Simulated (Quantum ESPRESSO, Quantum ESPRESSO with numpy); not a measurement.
# CeO2 (invented, started as CdI2): band edges, effective masses and transport, part 7 of 7

Aim: where do the bands of CeO2 (invented, started as CdI2) have their extrema, how heavy are electrons and holes, and what Seebeck coefficient follows?

Quantum ESPRESSO 7.5; DFT PBE, scalar-relativistic, plane waves, SSSP efficiency pseudopotentials.

So far. Step 6 (Bands along a path): On this path the gap is indirect, 2.30 eV, with the valence top between H and A and the conduction bottom at A. The least direct gap is 2.45 eV. Step 9 (Curvature at the band edges): The refined gap is 2.297 eV, within a few meV of the value on the ground-state mesh. Spin–orbit coupling is left out, and with these heavy atoms it can move the edges and change the masses.

## (10) Transport from the interpolated bands

The bands are interpolated by star functions and summed on a fine mesh. With rigid bands and one relaxation time τ, the Seebeck coefficient is free of τ and the conductivities scale with it.

This step: DFT PBE, scalar-relativistic, plane waves, SSSP efficiency pseudopotentials (Quantum ESPRESSO with numpy post-processing).

This step gave:

```
hole density-of-states mass at 300 K     : 20.3 m_e, all valleys
electron density-of-states mass at 300 K : 13.8 m_e, all valleys; rough where light
gap used                                 : 2.297 eV
```

Rigid bands, constant relaxation time; rows that the mesh does not resolve are left out; y agrees with x. Transport, by row, the first 40 of 48 rows:

```
T (K)  doping (cm^-3, + holes)  mu - E_VBM (eV)  S x (uV/K)  S z (uV/K)  sigma/tau x (1/(Ω m s))  sigma/tau z (1/(Ω m s))  kappa_e/tau x (W/(m K s))  kappa_e/tau z (W/(m K s))  S² sigma/tau x (W/(m K² s))  S² sigma/tau z (W/(m K² s))  R_H, B along z (cm³/C)  Lorenz number (1e-8 V²/K²)  conductivity mass (m_e)  minority/majority carriers  mean S with tau ~ 1/DOS (uV/K)
  300                 -1.00e21            2.297      -223.2      -147.9                  2.22e18                  3.44e17                    9.77e12                    7.73e11                      1.11e11                       7.53e9                 -0.0067                        1.42                     17.7                    5.90e-39                            -176
  300                 -3.00e20            2.262      -324.1        -251                  6.87e17                  1.22e17                    2.94e12                    2.46e11                      7.22e10                       7.67e9                 -0.0222                        1.36                     16.9                    7.80e-38                          -274.4
  300                 -1.00e20            2.232      -417.9      -345.6                  2.31e17                  4.26e16                    9.80e11                    8.32e10                      4.04e10                       5.09e9                 -0.0664                        1.35                     16.7                    7.30e-37                          -367.3
  300                 -3.00e19              2.2      -521.4      -449.3                  6.96e16                  1.30e16                    2.94e11                    2.51e10                      1.89e10                       2.62e9                  -0.221                        1.34                     16.7                    8.30e-36                          -470.4
  300                 -1.00e19            2.172        -616        -544                  2.32e16                  4.35e15                    9.80e10                     8.38e9                       8.81e9                       1.29e9                  -0.663                        1.34                     16.6                    7.50e-35                          -564.9
  300                 -3.00e18            2.141      -719.7      -647.7                  6.96e15                  1.31e15                    2.94e10                     2.52e9                       3.61e9                       5.49e8                   -2.21                        1.34                     16.6                    8.30e-34                          -668.6
  300                 -1.00e18            2.112      -814.3      -742.4                  2.32e15                  4.36e14                     9.80e9                     8.39e8                       1.54e9                       2.40e8                   -6.63                        1.34                     16.6                    7.50e-33                          -763.2
  300                 -1.00e17            2.053       -1013      -940.8                  2.32e14                  4.36e13                     9.80e8                   83900000                       2.38e8                     38600000                   -66.3                        1.34                     16.6                    7.50e-31                          -961.7
  300                  1.00e17           0.2595        1058        1022                  1.06e15                  1.84e14                     4.23e9                     4.81e8                       1.19e9                       1.92e8                    15.4                        1.29                     3.66                    7.50e-31                            1032
  300                  1.00e18              0.2       859.9       823.4                  1.06e16                  1.84e15                    4.23e10                     4.81e9                       7.86e9                       1.25e9                    1.54                        1.29                     3.66                    7.50e-33                             834
  300                  3.00e18           0.1716       765.3       728.8                  3.19e16                  5.53e15                    1.27e11                    1.44e10                      1.87e10                       2.94e9                   0.515                        1.29                     3.66                    8.40e-34                           739.3
  300                  1.00e19           0.1404       661.5         625                  1.06e17                  1.84e16                    4.23e11                    4.81e10                      4.65e10                       7.19e9                   0.154                        1.29                     3.66                    7.50e-35                           635.6
  300                  3.00e19            0.112       566.9       530.3                  3.19e17                  5.52e16                    1.27e12                    1.44e11                      1.02e11                      1.55e10                  0.0514                        1.29                     3.66                    8.30e-36                           541.1
  300                  1.00e20           0.0805       463.2       426.5                  1.06e18                  1.83e17                    4.23e12                    4.80e11                      2.28e11                      3.33e10                  0.0154                        1.29                     3.66                    7.40e-37                           437.7
  300                  3.00e20           0.0513       368.7       331.7                  3.18e18                  5.44e17                    1.27e13                    1.44e12                      4.32e11                      5.98e10                 0.00511                         1.3                     3.67                    8.00e-38                           344.1
  300                  1.00e21           0.0173       265.7       227.4                  1.05e19                  1.74e18                    4.26e13                    4.75e12                      7.42e11                      9.01e10                  0.0015                        1.32                     3.71                    6.40e-39                           243.8
  600                 -1.00e21            2.218      -327.3      -234.3                  1.34e18                  1.23e17                    1.40e13                    4.64e11                      1.44e11                       6.74e9                -0.00891                        1.69                     30.1                    1.40e-18                          -261.8
  600                 -3.00e20            2.154      -428.7      -337.2                  4.13e17                  3.98e16                    4.22e12                    1.42e11                      7.59e10                       4.53e9                 -0.0294                        1.65                     29.3                    1.60e-17                            -364
  600                 -1.00e20            2.096      -522.8      -431.7                  1.39e17                  1.36e16                    1.41e12                    4.74e10                      3.79e10                       2.53e9                 -0.0881                        1.64                     29.1                    1.40e-16                          -458.2
  600                 -3.00e19            2.034      -626.3      -535.4                  4.17e16                  4.11e15                    4.23e11                    1.43e10                      1.64e10                       1.18e9                  -0.293                        1.64                       29                    1.60e-15                          -561.8
  600                 -1.00e19            1.977      -720.9        -630                  1.39e16                  1.37e15                    1.41e11                     4.76e9                       7.23e9                       5.45e8                   -0.88                        1.64                       29                    1.40e-14                          -656.5
  600                 -3.00e18            1.915      -824.6      -733.8                  4.18e15                  4.12e14                    4.23e10                     1.43e9                       2.84e9                       2.22e8                   -2.93                        1.64                     28.9                    1.60e-13                          -760.2
  600                 -1.00e18            1.858      -919.3      -828.5                  1.39e15                  1.38e14                    1.41e10                     4.76e8                       1.18e9                     94300000                    -8.8                        1.64                     28.9                    1.40e-12                          -854.9
  600                 -1.00e17            1.739       -1118       -1027                  1.39e14                  1.38e13                     1.41e9                   47600000                       1.74e8                     14500000                     -88                        1.64                     28.9                    1.40e-10                               -
  600                  1.00e17           0.5667        1106        1071                  8.85e14                  1.13e14                     5.33e9                     6.23e8                       1.08e9                       1.29e8                      13                       0.998                     4.49                    1.40e-10                               -
  600                  1.00e18           0.4476       907.8       872.5                  8.85e15                  1.13e15                    5.33e10                     6.23e9                       7.29e9                       8.57e8                     1.3                       0.998                     4.49                    1.40e-12                           896.6
  600                  3.00e18           0.3908       813.1       777.8                  2.66e16                  3.38e15                    1.60e11                    1.87e10                      1.76e10                       2.04e9                   0.434                       0.998                     4.49                    1.60e-13                           801.9
  600                  1.00e19           0.3285       709.4         674                  8.85e16                  1.13e16                    5.33e11                    6.23e10                      4.45e10                       5.12e9                    0.13                       0.998                     4.49                    1.40e-14                           698.2
  600                  3.00e19           0.2717       614.7       579.4                  2.65e17                  3.38e16                    1.60e12                    1.87e11                      1.00e11                      1.13e10                  0.0433                       0.999                     4.49                    1.60e-15                           603.5
  600                  1.00e20           0.2092       510.9       475.6                  8.84e17                  1.12e17                    5.33e12                    6.24e11                      2.31e11                      2.54e10                   0.013                           1                      4.5                    1.40e-16                           499.8
  600                  3.00e20           0.1516       416.1       380.8                  2.64e18                  3.34e17                    1.60e13                    1.88e12                      4.58e11                      4.84e10                 0.00431                        1.01                     4.51                    1.60e-17                           405.2
  600                  1.00e21           0.0869         312       276.7                  8.72e18                  1.08e18                    5.36e13                    6.32e12                      8.49e11                      8.25e10                 0.00127                        1.02                     4.56                    1.30e-18                           301.7
  900                 -1.00e21            2.113        -401      -296.7                  9.91e17                  5.91e16                    1.57e13                    3.90e11                      1.59e11                       5.20e9                 -0.0104                        1.73                     41.4                    1.40e-11                          -345.4
  900                 -3.00e20            2.018      -503.4      -399.7                  3.01e17                  1.85e16                    4.73e12                    1.18e11                      7.62e10                       2.96e9                 -0.0345                        1.72                     40.9                    1.60e-10                          -447.2
  900                 -1.00e20            1.933      -597.7      -494.1                  1.01e17                  6.24e15                    1.58e12                    3.93e10                      3.59e10                       1.52e9                  -0.104                        1.71                     40.8                     1.40e-9                          -541.4
  900                 -3.00e19            1.839      -701.3      -597.8                  3.02e16                  1.88e15                    4.74e11                    1.18e10                      1.49e10                       6.72e8                  -0.345                        1.71                     40.7                     1.60e-8                          -644.9
  900                 -1.00e19            1.754      -795.9      -692.5                  1.01e16                  6.28e14                    1.58e11                     3.94e9                       6.38e9                       3.01e8                   -1.03                        1.71                     40.7                     1.40e-7                          -739.5
  900                 -3.00e18            1.661      -899.6      -796.1                  3.02e15                  1.88e14                    4.77e10                     1.21e9                       2.45e9                       1.19e8                   -3.45                        1.72                     40.7                     1.60e-6                          -843.2
  900                 -1.00e18            1.575        -994      -890.3                  1.01e15                  6.28e13                    1.66e10                     4.75e8                       9.96e8                     49800000                   -10.3                         1.8                     40.7                     1.40e-5                          -937.6
  900                 -1.00e17            1.397       -1163       -1038                  1.02e14                  6.41e12                     9.43e9                     8.36e8                       1.38e8                      6910000                    -100                        10.4                     40.2                      0.0014                               -
```

Mean of the diagonal. Table of Seebeck coefficient by p-type doping:

```
p-type doping (cm^-3)  300 K (μV/K)  600 K (μV/K)  900 K (μV/K)
               1.0e17          1046          1094          1127
               1.0e18           848           896           929
               3.0e18           753           801           834
               1.0e19           649           698           730
               3.0e19           555           603           636
               1.0e20           451           499           532
               3.0e20           356           404           437
               1.0e21           253           300           334
```

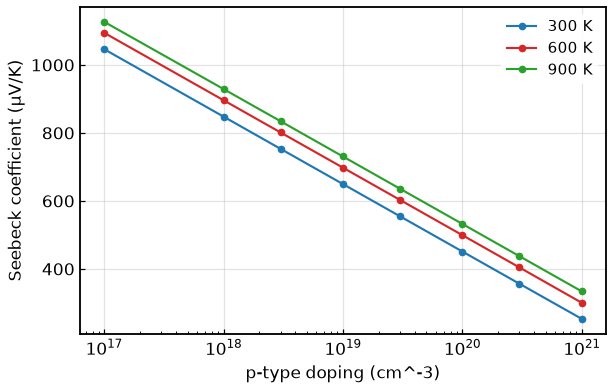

Seebeck coefficient against p-type doping.

The density of states has structure finer than the step of the table below, so its rows give means over 0.25 eV, whole bins alone (the curve runs from -1.5 to 3.78 eV). Peaks (eV: height): -0.300: 12.0, 2.460: 39.4, 2.500: 44.2, 2.540: 34.0, 2.740: 24.5, 3.220: 10.9, 3.400: 38.3.

Density of states against energy, zero at the valence-band maximum; means over each step:

```
energy (eV)  density of states (states/eV/cell)
      -1.25                                2.06
      -1.00                                2.40
      -0.75                                5.14
      -0.50                                7.41
      -0.25                                9.58
       0.00                                3.94
       0.25                                   0
       0.50                                   0
       0.75                                   0
       1.00                                   0
       1.25                                   0
       1.50                                   0
       1.75                                   0
       2.00                                   0
       2.25                                1.26
       2.50                                24.2
       2.75                                12.1
       3.00                                4.65
       3.25                                6.22
       3.50                                7.51
```

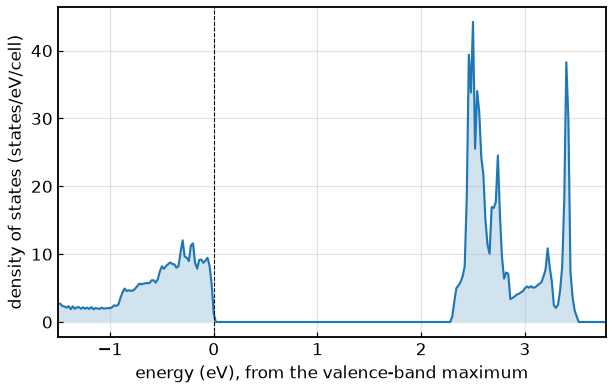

Density of states, plotted against energy.

Settings: bands on 18×18×10 points, 1869 star functions (5 a point), sums on 96×96×55; no shift of the gap.

The thermal density-of-states mass of electrons, 14 mₑ, differs from 12 mₑ from the curvature and the valley count: higher valleys or non-parabolic bands add states within kT.

## (11) Results

```json
{"gap": "2.297 eV, indirect", "valence-band maximum": "k = (0.22, 0.22, -0.5)", "conduction-band minimum": "A", "electron masses (mₑ)": "9.48, 9.51, 18.1", "hole masses (mₑ)": "1.33, 9.74, 22.5", "hole valleys": "6", "Seebeck coefficient at 300 K, n-type 1e19 cm⁻³ (x, y, z)": "-616, -616, -544 µV/K", "Seebeck coefficient at 300 K, p-type 1e19 cm⁻³ (x, y, z)": "662, 662, 625 µV/K"}
```

What this shows: CeO2 (invented, started as CdI2) has an indirect gap of 2.30 eV at this level, from k = (0.22, 0.22, -0.5) to A, with conductivity masses of 11 mₑ (from the curvature) for electrons and 3.3 mₑ for holes. The thermal electron mass at 300 K is 17 mₑ, far from the curvature value, so the band is not a simple parabola over kT or further valleys take part. The conduction valley is anisotropic: its heaviest mass is 1.9 times its lightest. A second conduction valley lies only 0.138 eV higher and fills at high doping or temperature. At 1e20 cm⁻³ and 300 K the power factor over τ is larger for holes, by a factor of 5.7; equal relaxation times are assumed, which favours heavy bands. Between 1e17 and 1e18 cm⁻³ the Seebeck coefficient of holes falls by 199 µV/K, the (k/e) ln 10 = 198 µV/K a decade of a non-degenerate gas. At 300 K and 1e18 cm⁻³ the holes give a Lorenz number of 1.29e-8 V²/K², against 1.86e-8 for one parabolic band: bands that are flat along one direction or narrow against kT pull it down (1.49e-8 in two dimensions). At 300 K and 1e18 cm⁻³ the electrons give a Lorenz number of 1.34e-8 V²/K², against 1.86e-8 for one parabolic band: bands that are flat along one direction or narrow against kT pull it down (1.49e-8 in two dimensions). Semilocal functionals usually give gaps that are too small, and light masses that are too light along with them. Spin–orbit coupling is left out, which can shift and split bands of the heavier elements. The run has no spin, although the cell holds d or f elements that can carry moments. The structure was built on a prototype and is not known to exist; its stability against other structures was not tested. A valley off the symmetry points is so flat that its masses mean little at room temperature.

Measured cost of this study's runs, whether or not they are used above (Quantum ESPRESSO's pw.x, PBE, CeO2, 3 atoms, cutoff 60 Ry), all on 4 MPI ranks of Arm Neoverse V2, shared host:

| run | k-mesh | dense mesh | runs | wall time |
| --- | --- | --- | --- | --- |
| SCF | 6×6×4 | – | 1 | 29 s |
| cell relaxation | 9×9×4 | – | 1 | 13 min |
| SCF | 9×9×4 | – | 1 | 77 s |
| states at fixed density | 18×18×10 | 18×18×10 | 1 | 68 s |
| bands at fixed density | – | – | 4 | 5.5 to 32 s each |

Each time is that of one step. Some steps read the files of earlier runs, which need not all be listed here.

[Launcher and loader lines and one remark on files are left out of these logs.]

[Logs are printed without paths, hosts, clocks, repeated set-up lines and the standing remarks that a program may print on its own settings, such as how far it seeks lower states.]

[Hosts, paths, dates, database ids (printed as entryN), source tags and the programs' standing remarks are cut or masked in the printed files.]
